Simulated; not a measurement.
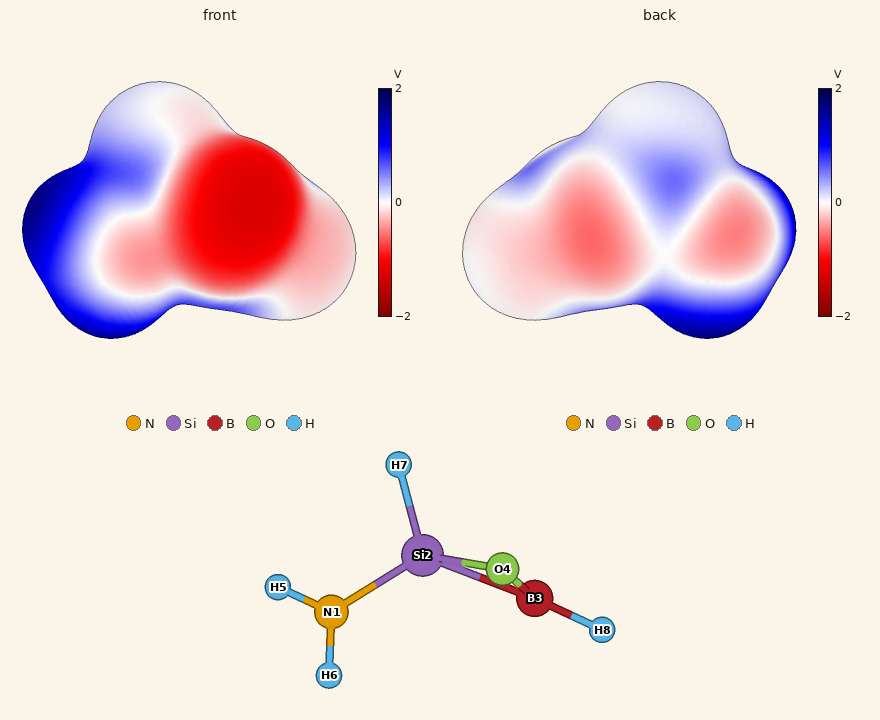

BH4NOSi (SMILES N[SiH]1BO1). The molecular electrostatic potential painted on the density surface at 0.001 e/bohr³, seen from the front and from behind; red is negative and blue positive. The bare structure is drawn below in the same view.

Geometry: PBE0-D4/def2-TZVP.

These are results of RKS PBE0-D4/def2-TZVPP, not measurements.

Input file:

```
crystal:
  periodic: [false, false, false]
  atoms:
    - {symbol: N, position_ang: [-0.994905, 1.113000, 0.227217]}
    - {symbol: Si, position_ang: [0.459573, 0.251172, 0.136415]}
    - {symbol: B, position_ang: [0.785688, -1.320883, -0.859131]}
    - {symbol: O, position_ang: [0.439798, -1.473508, 0.434157]}
    - {symbol: H, position_ang: [-1.260651, 1.645899, 1.038180]}
    - {symbol: H, position_ang: [-1.755249, 0.977169, -0.416225]}
    - {symbol: H, position_ang: [1.402431, 0.889136, 1.078515]}
    - {symbol: H, position_ang: [1.015617, -2.139186, -1.694928]}
basis:
  gaussian: {orbitals: def2-TZVPP}
hamiltonian: {xc: pbe0, dispersion: d4}
output: {orbitals: {seedname: orbitals}}
```

Launched as:

```sh
dft run in.yaml --threads 2 --pin off --events-out ev --progress --plain --max-ram 4352MiB
```

### Describe the electrostatic potential map.

The most negative region (about −1.3 V, or −30 kcal/mol for a unit charge) lies over O4, the most positive (about +1.6 V, or +37 kcal/mol for a unit charge) over H5 and H6. O4 is a likely acceptor of a hydrogen bond.

Run time: the PBE0-D4/def2-TZVPP single point behind this (8 atoms in its input) took 2.3 s (wall time) on 2 threads of AMD EPYC 7B13. The host was shared, and the program was a development build.
